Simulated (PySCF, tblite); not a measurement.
# C₆H₁₂FOP: infrared bands, NMR shifts, electronic excitations and core binding energies in gas and solvents, part 2 of 3

tblite 0.8.0 and PySCF 2.14.0. Atoms count from 0. The steps go on from the part before.

### Step 6. Excited states and response: CAM-B3LYP/def2-SVPD

The job: settings as JSON, then the geometry in Å.

```
{"job": {"kind": "uv", "xc": "CAM-B3LYP", "basis": "def2-SVPD", "ip": true}, "charge": 0, "multiplicity": 1}
C      2.311636    -0.879943     0.318477
O      1.164896    -0.074733     0.309549
C      0.550667     0.114516    -0.936141
C     -0.253343     1.408580    -0.865238
P     -1.670950     1.407270     0.346472
C     -2.394721    -0.253495    -0.092303
C     -1.387083    -1.382463    -0.276115
C     -0.349407    -1.055163    -1.328524
F      0.429411    -2.175395    -1.559839
H      2.751619    -0.804461     1.322927
H      3.058947    -0.525986    -0.417566
H      2.090362    -1.936651     0.100146
H      1.328236     0.208569    -1.723039
H     -0.665745     1.653873    -1.857707
H      0.420801     2.233326    -0.589791
H     -0.906723     0.966489     1.468211
H     -2.979689    -0.103506    -1.016998
H     -3.128932    -0.509693     0.687712
H     -1.895532    -2.314098    -0.574161
H     -0.860382    -1.581696     0.670500
H     -0.844808    -0.804149    -2.285534
```

Method: TDDFT CAM-B3LYP/def2-SVPD, vertical, gas phase, core orbitals frozen in the response.

The program printed:

```text
coarse grid: 17752 points
cycle   1  E = -751.4938931941  dE =  1.225e+00  |g| = 7.051e-01  |ddm| = 7.189e+00
cycle   2  E = -751.4544673050  dE =  3.943e-02  |g| = 8.978e-01  |ddm| = 2.144e+00
cycle   3  E = -751.5908408892  dE = -1.364e-01  |g| = 6.120e-02  |ddm| = 1.046e+00
cycle   4  E = -751.5914748729  dE = -6.340e-04  |g| = 2.975e-02  |ddm| = 1.330e-01
cycle   5  E = -751.5916771728  dE = -2.023e-04  |g| = 7.071e-03  |ddm| = 6.389e-02
cycle   6  E = -751.5916901797  dE = -1.301e-05  |g| = 1.245e-03  |ddm| = 1.561e-02
cycle   7  E = -751.5916905342  dE = -3.546e-07  |g| = 5.452e-04  |ddm| = 3.381e-03
final grid: 166456 points
cycle   8  E = -751.7105505216  dE = -5.960e-05  |g| = 4.726e-03  |ddm| = 1.300e-01
cycle   9  E = -751.7105497089  dE =  8.128e-07  |g| = 5.568e-03  |ddm| = 1.745e-02
cycle  10  E = -751.7105552528  dE = -5.544e-06  |g| = 4.912e-04  |ddm| = 6.168e-03
cycle  11  E = -751.7105552953  dE = -4.246e-08  |g| = 2.263e-04  |ddm| = 1.388e-03
cycle  12  E = -751.7105553072  dE = -1.198e-08  |g| = 3.652e-05  |ddm| = 4.882e-04
cycle  13  E = -751.7105553076  dE = -3.679e-10  |g| = 1.281e-05  |ddm| = 1.393e-04
converged SCF energy = -751.7105553076

Static polarisability (au): isotropic 98.710, principal 89.595 98.218 108.316

Singlet excitations
state   eV       nm        f      main configurations
  1   6.5098    190.5   0.05258   H->L+1 0.46, H->L 0.38
  2   6.6787    185.6   0.04915   H->L 0.33, H->L+3 0.30, H->L+1 0.22
  3   7.2214    171.7   0.00847   H->L+3 0.35, H->L+2 0.26, H->L 0.12
  4   7.3140    169.5   0.00616   H-1->L 0.53, H-1->L+2 0.13, H->L+2 0.12
  5   7.4535    166.3   0.14021   H->L+6 0.47, H->L+7 0.20, H-1->L 0.10
  6   7.7973    159.0   0.00351   H-1->L+2 0.29, H-1->L+1 0.19, H->L+2 0.14
  7   7.8226    158.5   0.01342   H->L+4 0.26, H-1->L+1 0.22, H->L+1 0.12
  8   7.9077    156.8   0.01759   H->L+5 0.35, H->L+4 0.10, H->L+2 0.09
  9   7.9941    155.1   0.05751   H-1->L+2 0.21, H-1->L+3 0.20, H-1->L+1 0.19
 10   8.0591    153.8   0.02220   H-1->L+3 0.22, H->L+5 0.21, H-1->L+2 0.10

Triplet excitations (Tamm-Dancoff, eV): 5.5112 5.6566 6.8053 7.0579
Vertical ionisation energy (delta-SCF) = 8.9354 eV
```

Run time: 5.2 min. Hardware: 1 thread of Intel Xeon 6975P-C, shared host; peak memory 1.6 GiB.

Frontier orbitals and where they lie:

```tsv
orbital	eV	atoms
HOMO−3	-10.23	O1 31 %, P4 8 %, C0 7 %
HOMO−2	-10.07	C5 18 %, P4 15 %, C3 14 %
HOMO−1	-8.98	O1 46 %, C0 9 %, C7 9 %
HOMO	-8.16	P4 60 %, C3 9 %, C5 9 %
LUMO	1.24	C5 9 %, C3 9 %, H13 8 %
LUMO+1	1.54	P4 15 %, C5 11 %, H17 10 %
LUMO+2	1.67	C0 24 %, H9 10 %, H10 9 %
```

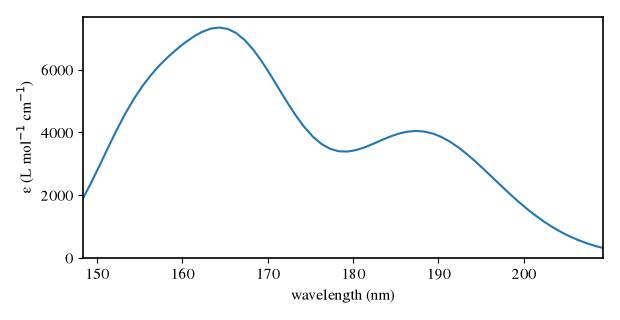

Absorption spectrum: each of the 10 states is a Gaussian band of 0.4 eV half-width at 1/e. Beyond the last state computed it falls off for lack of states.

Further results of this job:

```tsv
property	computed
dipole moment (D)	0.81
polarisability (Å³)	14.63
HOMO–LUMO gap (eV)	9.40
−ε(HOMO) (eV)	8.16
```

### Step 7. Shielding tensors: KT3/pcSseg-1

Settings changed since step 6:

```diff
@@ -1,2 +1,2 @@
-{"job": {"kind": "uv", "xc": "CAM-B3LYP", "basis": "def2-SVPD", "ip": true}, "charge": 0, "multiplicity": 1}
+{"job": {"kind": "nmr", "xc": "KT3", "basis": "pcSseg-1", "pop": false}, "charge": 0, "multiplicity": 1}
 C      2.311636    -0.879943     0.318477
```

Level: GIAO KT3/pcSseg-1 NMR shielding, non-relativistic, gas phase.

The program printed:

```text
coarse grid: 17752 points
cycle   1  E = -760.5143575330  dE =  8.709e-01  |g| = 9.172e-01  |ddm| = 4.054e+00
cycle   2  E = -760.1159777612  dE =  3.984e-01  |g| = 1.698e+00  |ddm| = 2.971e+00
cycle   3  E = -760.6679969167  dE = -5.520e-01  |g| = 1.941e-01  |ddm| = 2.336e+00
cycle   4  E = -760.6746293239  dE = -6.632e-03  |g| = 8.827e-02  |ddm| = 2.652e-01
cycle   5  E = -760.6762082863  dE = -1.579e-03  |g| = 1.987e-02  |ddm| = 1.018e-01
cycle   6  E = -760.6762988682  dE = -9.058e-05  |g| = 6.049e-03  |ddm| = 3.217e-02
cycle   7  E = -760.6763078774  dE = -9.009e-06  |g| = 1.383e-03  |ddm| = 7.419e-03
final grid: 166456 points
cycle   8  E = -760.7738145541  dE = -2.957e-04  |g| = 3.135e-02  |ddm| = 8.755e-02
cycle   9  E = -760.7734175191  dE =  3.970e-04  |g| = 5.708e-02  |ddm| = 7.271e-02
cycle  10  E = -760.7739575060  dE = -5.400e-04  |g| = 3.422e-03  |ddm| = 5.287e-02
cycle  11  E = -760.7739595625  dE = -2.057e-06  |g| = 1.306e-03  |ddm| = 5.024e-03
cycle  12  E = -760.7739599084  dE = -3.459e-07  |g| = 2.181e-04  |ddm| = 1.489e-03
cycle  13  E = -760.7739599162  dE = -7.804e-09  |g| = 8.540e-05  |ddm| = 3.001e-04
cycle  14  E = -760.7739599176  dE = -1.467e-09  |g| = 2.492e-05  |ddm| = 9.923e-05
cycle  15  E = -760.7739599178  dE = -1.510e-10  |g| = 6.626e-06  |ddm| = 3.785e-05
converged SCF energy = -760.7739599178

GIAO shielding tensors (ppm)
atom      isotropic    diamagn.    paramagn.     s11        s22        s33       span
  0 C      122.517     243.043    -120.527     91.521     96.738    179.291     87.771
  1 O      287.089     400.405    -113.316    260.427    283.549    317.290     56.864
  2 C      105.679     246.882    -141.203     85.378     93.180    138.479     53.102
  3 C      153.383     251.326     -97.943    143.770    148.388    167.990     24.221
  4 P      446.409     966.974    -520.565    408.745    429.036    501.446     92.701
  5 C      158.853     252.747     -93.894    148.355    158.453    169.751     21.396
  6 C      151.254     248.373     -97.119    138.629    145.408    169.725     31.096
  7 C       86.350     247.205    -160.855     56.045     71.296    131.708     75.663
  8 F      346.270     475.535    -129.265    299.431    360.350    379.031     79.600
  9 H       27.726      29.055      -1.329     23.751     24.882     34.545     10.795
 10 H       28.145      28.672      -0.527     24.309     25.529     34.595     10.286
 11 H       27.352      29.788      -2.436     22.061     26.650     33.345     11.284
 12 H       27.745      32.277      -4.532     25.341     26.810     31.085      5.744
 13 H       29.749      30.879      -1.130     25.621     28.129     35.498      9.877
 14 H       29.573      30.818      -1.245     24.379     28.090     36.250     11.871
 15 H       27.541      30.182      -2.641     23.987     27.114     31.520      7.534
 16 H       29.982      29.851       0.131     25.406     28.561     35.979     10.573
 17 H       29.672      29.058       0.614     24.353     27.683     36.981     12.628
 18 H       29.357      28.852       0.505     24.205     28.161     35.705     11.500
 19 H       29.089      31.956      -2.867     26.382     28.772     32.113      5.731
 20 H       27.122      32.103      -4.981     23.416     28.499     29.450      6.034
```

Wall time 44 s (1 thread of Intel Xeon 6975P-C, shared host); peak memory 0.94 GiB.

In short: δ C7 96.0, C2 76.6, C0 59.8, C6 31.1, H20 4.20, H15 3.78 ppm.

### Step 8. Core-electron binding energies: SCAN, X2C

Settings changed since step 7:

```diff
@@ -1,2 +1,2 @@
-{"job": {"kind": "nmr", "xc": "KT3", "basis": "pcSseg-1", "pop": false}, "charge": 0, "multiplicity": 1}
+{"job": {"kind": "xps"}, "charge": 0, "multiplicity": 1}
 C      2.311636    -0.879943     0.318477
```

With the program's defaults for keys left out, this is: delta-SCF UKS SCAN, pcX-2 on the ionised atom, pcseg-1 elsewhere, spin-free X2C.

The program printed:

```text
ground state, core basis on atom 0 (C), 221 functions
  cycle   1  E = -752.88743106  |g| = 7.19e-01
  cycle   2  E = -752.72111244  |g| = 1.16e+00
  cycle   3  E = -752.99260463  |g| = 1.50e-01
  cycle   4  E = -752.99654696  |g| = 6.13e-02
  cycle   5  E = -752.99733580  |g| = 1.45e-02
  cycle   6  E = -752.99738782  |g| = 4.43e-03
  cycle   7  E = -752.99739175  |g| = 1.06e-03
  cycle   8  E = -752.99739215  |g| = 3.20e-04
  E(ground) = -753.03412189 Eh
hole in C 1s of atom 0
  cycle   1  E = -741.71366595  |g| = 1.50e+00
  cycle   2  E = -739.02431588  |g| = 2.42e+00
  cycle   3  E = -741.88807202  |g| = 8.78e-01
  cycle   4  E = -742.19794784  |g| = 4.16e-01
  cycle   5  E = -742.25703578  |g| = 1.54e-01
  cycle   6  E = -742.26461074  |g| = 4.94e-02
  cycle   7  E = -742.26603847  |g| = 9.70e-03
  cycle   8  E = -742.26608950  |g| = 6.08e-03
  cycle   9  E = -742.26610255  |g| = 2.45e-03
  cycle  10  E = -742.26610624  |g| = 1.39e-03
  cycle  11  E = -742.26610827  |g| = 6.91e-04
  cycle  12  E = -742.26610717  |g| = 2.15e-04
  E(ion) = -742.30163428 Eh   <S^2> = 0.7722   hole on atom = 1.000   binding energy = 292.046 eV
ground state, core basis on atom 1 (O), 221 functions
  cycle   1  E = -753.02469232  |g| = 9.51e-02
  cycle   2  E = -753.02439177  |g| = 4.96e-02
  cycle   3  E = -753.02432003  |g| = 5.49e-02
  cycle   4  E = -753.02486457  |g| = 5.86e-03
  cycle   5  E = -753.02487415  |g| = 5.26e-04
  cycle   6  E = -753.02487392  |g| = 1.50e-04
  E(ground) = -753.06077549 Eh
hole in O 1s of atom 1
  cycle   1  E = -732.41578473  |g| = 2.23e+00
  cycle   2  E = -729.87695732  |g| = 2.80e+00
  cycle   3  E = -732.77027349  |g| = 9.08e-01
  cycle   4  E = -733.20215269  |g| = 3.11e-01
  cycle   5  E = -733.23744206  |g| = 1.22e-01
  cycle   6  E = -733.24304928  |g| = 3.55e-02
  cycle   7  E = -733.24363506  |g| = 8.35e-03
  cycle   8  E = -733.24366427  |g| = 3.58e-03
  cycle   9  E = -733.24366980  |g| = 1.18e-03
  cycle  10  E = -733.24367109  |g| = 3.52e-04
  E(ion) = -733.27958889 Eh   <S^2> = 0.7623   hole on atom = 1.000   binding energy = 538.274 eV
ground state, core basis on atom 2 (C), 221 functions
  cycle   1  E = -752.99877018  |g| = 7.35e-02
  cycle   2  E = -752.99780228  |g| = 8.67e-02
  cycle   3  E = -752.99903344  |g| = 2.70e-02
  cycle   4  E = -752.99916848  |g| = 3.23e-03
  cycle   5  E = -752.99917012  |g| = 6.77e-04
  cycle   6  E = -752.99917088  |g| = 2.07e-04
  E(ground) = -753.03620906 Eh
hole in C 1s of atom 2
  cycle   1  E = -741.69186410  |g| = 1.52e+00
  cycle   2  E = -739.02275534  |g| = 2.71e+00
  cycle   3  E = -742.08216103  |g| = 6.04e-01
  cycle   4  E = -742.20110967  |g| = 4.07e-01
  cycle   5  E = -742.25939028  |g| = 1.29e-01
  cycle   6  E = -742.26529600  |g| = 3.63e-02
  cycle   7  E = -742.26597315  |g| = 1.06e-02
  cycle   8  E = -742.26602693  |g| = 6.85e-03
  cycle   9  E = -742.26605500  |g| = 2.80e-03
  cycle  10  E = -742.26606189  |g| = 1.66e-03
  cycle  11  E = -742.26606274  |g| = 7.71e-04
  cycle  12  E = -742.26606365  |g| = 2.29e-04
  E(ion) = -742.30206766 Eh   <S^2> = 0.7755   hole on atom = 1.000   binding energy = 292.091 eV
ground state, core basis on atom 3 (C), 221 functions
  cycle   1  E = -752.99622086  |g| = 5.86e-02
  cycle   2  E = -752.99617785  |g| = 2.35e-02
  cycle   3  E = -752.99618552  |g| = 2.28e-02
  cycle   4  E = -752.99630258  |g| = 3.55e-03
  cycle   5  E = -752.99630441  |g| = 6.37e-04
  cycle   6  E = -752.99630628  |g| = 1.29e-04
  E(ground) = -753.03391838 Eh
hole in C 1s of atom 3
  cycle   1  E = -741.73710425  |g| = 1.52e+00
  cycle   2  E = -740.71248242  |g| = 2.03e+00
  cycle   3  E = -742.24333347  |g| = 4.12e-01
  cycle   4  E = -742.29535066  |g| = 2.48e-01
  cycle   5  E = -742.31724955  |g| = 8.11e-02
  cycle   6  E = -742.31949823  |g| = 2.02e-02
  cycle   7  E = -742.31968108  |g| = 8.55e-03
  cycle   8  E = -742.31972021  |g| = 3.44e-03
  cycle   9  E = -742.31972778  |g| = 1.30e-03
  cycle  10  E = -742.31972930  |g| = 7.31e-04
  cycle  11  E = -742.31973088  |g| = 2.13e-04
  E(ion) = -742.35662362 Eh   <S^2> = 0.7718   hole on atom = 1.000   binding energy = 290.544 eV
ground state, core basis on atom 4 (P), 232 functions
  cycle   1  E = -753.11278528  |g| = 3.40e-01
  cycle   2  E = -753.11269620  |g| = 3.65e-02
  cycle   3  E = -753.11229764  |g| = 5.34e-02
  cycle   4  E = -753.11306264  |g| = 5.84e-03
  cycle   5  E = -753.11306971  |g| = 3.47e-03
  cycle   6  E = -753.11307111  |g| = 4.89e-04
  E(ground) = -753.12014620 Eh
hole in P 1s of atom 4
  cycle   1  E = -672.96504326  |g| = 4.72e+00
  cycle   2  E = -670.41528820  |g| = 2.95e+00
  cycle   3  E = -659.20486983  |g| = 3.93e+00
  cycle   4  E = -673.92349754  |g| = 6.00e-01
  cycle   5  E = -673.98959248  |g| = 5.12e-01
  cycle   6  E = -674.11330045  |g| = 8.63e-02
  cycle   7  E = -674.11605404  |g| = 4.13e-02
  cycle   8  E = -674.11677127  |g| = 1.17e-02
  cycle   9  E = -674.11681636  |g| = 5.47e-03
  cycle  10  E = -674.11682769  |g| = 1.18e-03
  cycle  11  E = -674.11682776  |g| = 4.99e-04
  E(ion) = -674.12491120 Eh   <S^2> = 0.7522   hole on atom = 1.000   binding energy = 2149.570 eV
hole in P 2p of atom 4
  cycle   1  E = -747.70387863  |g| = 1.39e+00
  cycle   2  E = -745.46135332  |g| = 2.05e+00
  cycle   3  E = -747.67868314  |g| = 9.02e-01
  cycle   4  E = -748.07252693  |g| = 1.96e-01
  cycle   5  E = -748.08507092  |g| = 1.71e-01
  cycle   6  E = -748.09704379  |g| = 3.80e-02
  cycle   7  E = -748.09759579  |g| = 1.47e-02
  cycle   8  E = -748.09769683  |g| = 5.00e-03
  cycle   9  E = -748.09770645  |g| = 2.35e-03
  cycle  10  E = -748.09771063  |g| = 8.11e-04
  cycle  11  E = -748.09770938  |g| = 4.93e-04
  E(ion) = -748.11466574 Eh   <S^2> = 0.7535   hole on atom = 1.002   binding energy = 136.206 eV
  2p3/2 = 135.998 eV   2p1/2 = 136.893 eV
ground state, core basis on atom 5 (C), 221 functions
  cycle   1  E = -752.99589429  |g| = 7.01e-02
  cycle   2  E = -752.99554919  |g| = 5.39e-02
  cycle   3  E = -752.99629189  |g| = 2.25e-02
  cycle   4  E = -752.99642109  |g| = 7.45e-03
  cycle   5  E = -752.99643473  |g| = 1.03e-03
  cycle   6  E = -752.99643790  |g| = 3.48e-04
  E(ground) = -753.03385443 Eh
hole in C 1s of atom 5
  cycle   1  E = -741.73672236  |g| = 1.52e+00
  cycle   2  E = -740.01305474  |g| = 2.26e+00
  cycle   3  E = -742.15681717  |g| = 5.72e-01
  cycle   4  E = -742.26285162  |g| = 3.72e-01
  cycle   5  E = -742.31267190  |g| = 1.19e-01
  cycle   6  E = -742.31795642  |g| = 3.26e-02
  cycle   7  E = -742.31844110  |g| = 1.12e-02
  cycle   8  E = -742.31850942  |g| = 5.42e-03
  cycle   9  E = -742.31852575  |g| = 2.21e-03
  cycle  10  E = -742.31853163  |g| = 1.19e-03
  cycle  11  E = -742.31853216  |g| = 5.46e-04
  cycle  12  E = -742.31853257  |g| = 2.57e-04
  E(ion) = -742.35550663 Eh   <S^2> = 0.7722   hole on atom = 1.000   binding energy = 290.573 eV
ground state, core basis on atom 6 (C), 221 functions
  cycle   1  E = -752.99702349  |g| = 5.80e-02
  cycle   2  E = -752.99696571  |g| = 2.33e-02
  cycle   3  E = -752.99696468  |g| = 2.34e-02
  cycle   4  E = -752.99709546  |g| = 3.68e-03
  cycle   5  E = -752.99709715  |g| = 4.43e-04
  E(ground) = -753.03442587 Eh
hole in C 1s of atom 6
  cycle   1  E = -741.74479775  |g| = 1.52e+00
  cycle   2  E = -740.58471283  |g| = 2.11e+00
  cycle   3  E = -742.22636254  |g| = 4.38e-01
  cycle   4  E = -742.27612767  |g| = 3.09e-01
  cycle   5  E = -742.31362959  |g| = 7.98e-02
  cycle   6  E = -742.31566552  |g| = 2.75e-02
  cycle   7  E = -742.31600338  |g| = 8.70e-03
  cycle   8  E = -742.31603975  |g| = 3.93e-03
  cycle   9  E = -742.31605046  |g| = 1.58e-03
  cycle  10  E = -742.31605241  |g| = 1.08e-03
  cycle  11  E = -742.31605297  |g| = 4.78e-04
  E(ion) = -742.35242978 Eh   <S^2> = 0.7692   hole on atom = 1.000   binding energy = 290.672 eV
ground state, core basis on atom 7 (C), 221 functions
  cycle   1  E = -753.00059846  |g| = 5.89e-02
  cycle   2  E = -753.00055792  |g| = 2.40e-02
  cycle   3  E = -753.00055760  |g| = 2.47e-02
  cycle   4  E = -753.00068338  |g| = 4.68e-03
  cycle   5  E = -753.00068552  |g| = 5.87e-04
  cycle   6  E = -753.00068854  |g| = 1.07e-04
  E(ground) = -753.03763145 Eh
hole in C 1s of atom 7
  cycle   1  E = -741.67744020  |g| = 1.51e+00
  cycle   2  E = -738.18114342  |g| = 2.84e+00
  cycle   3  E = -741.89417822  |g| = 8.66e-01
  cycle   4  E = -742.15953251  |g| = 4.95e-01
  cycle   5  E = -742.23776014  |g| = 1.33e-01
  cycle   6  E = -742.24254896  |g| = 5.69e-02
  cycle   7  E = -742.24420763  |g| = 1.48e-02
  cycle   8  E = -742.24428940  |g| = 8.36e-03
  cycle   9  E = -742.24432346  |g| = 2.97e-03
  cycle  10  E = -742.24432859  |g| = 1.69e-03
  cycle  11  E = -742.24432953  |g| = 7.32e-04
  cycle  12  E = -742.24432888  |g| = 2.73e-04
  E(ion) = -742.28102492 Eh   <S^2> = 0.7728   hole on atom = 1.000   binding energy = 292.702 eV
ground state, core basis on atom 8 (F), 221 functions
  cycle   1  E = -753.04045385  |g| = 1.18e-01
  cycle   2  E = -753.04009515  |g| = 6.30e-02
  cycle   3  E = -753.04007808  |g| = 6.49e-02
  cycle   4  E = -753.04064599  |g| = 5.80e-03
  cycle   5  E = -753.04065480  |g| = 5.23e-04
  cycle   6  E = -753.04065416  |g| = 2.03e-04
  E(ground) = -753.08013501 Eh
hole in F 1s of atom 8
  cycle   1  E = -726.70145206  |g| = 2.58e+00
  cycle   2  E = -725.03388837  |g| = 2.59e+00
  cycle   3  E = -726.87705894  |g| = 1.10e+00
  cycle   4  E = -727.57208499  |g| = 2.94e-01
  cycle   5  E = -727.59020514  |g| = 1.60e-01
  cycle   6  E = -727.59971649  |g| = 6.28e-02
  cycle   7  E = -727.60130783  |g| = 1.16e-02
  cycle   8  E = -727.60135660  |g| = 5.32e-03
  cycle   9  E = -727.60136812  |g| = 1.41e-03
  cycle  10  E = -727.60136953  |g| = 5.37e-04
  cycle  11  E = -727.60136850  |g| = 1.43e-04
  E(ion) = -727.64650477 Eh   <S^2> = 0.7573   hole on atom = 1.000   binding energy = 692.084 eV
```

Run time: 3.3 min. Hardware: 1 thread of Intel Xeon 6975P-C, shared host; peak memory 0.74 GiB.

Binding energies by hole, beside the orbital energy of the ground state; the difference holds orbital relaxation and, for a density functional, its self-interaction error:

```tsv
hole	stands for	environment	ΔSCF (eV; 2p as the shell's mean)	−ε (eV)	⟨S²⟩
C1s on C0	C0	methyl carbon bonded to O	292.05	274.7	0.772
O1s on O1	O1	ether oxygen	538.27	516.8	0.762
C1s on C2	C2	sp3 CH bonded to O	292.09	275.3	0.776
C1s on C3	C3	sp3 CH2 bonded to P	290.54	274.0	0.772
P1s on P4	P4	phosphorus bonded to 2 C, H, in a 6-membered ring	2149.57	2092.4	0.752
P2p on P4	P4	phosphorus bonded to 2 C, H, in a 6-membered ring	136.30	125.4	0.753
C1s on C5	C5	sp3 CH2 bonded to P	290.57	274.0	0.772
C1s on C6	C6	sp3 CH2 in a ring	290.67	273.8	0.769
C1s on C7	C7	sp3 CH bonded to F	292.70	275.8	0.773
F1s on F8	F8	fluorine on an sp3 carbon	692.08	666.3	0.757
```

With the spin-orbit splitting: P4 2p3/2 136.00, 2p1/2 136.89 eV. The table gives each 2p level as the mean over the whole 2p shell (two parts 2p3/2, one part 2p1/2), which differs a little from the single hole in the log.

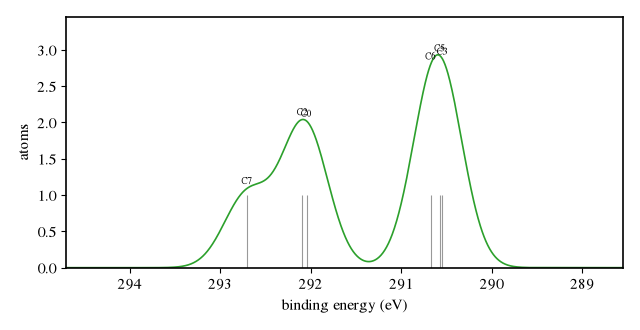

The C1s photoelectron lines, weighted by the number of atoms. Lines are broadened to a width of 0.60 eV (Gaussian).

(Part 2 of 3 ends here.)
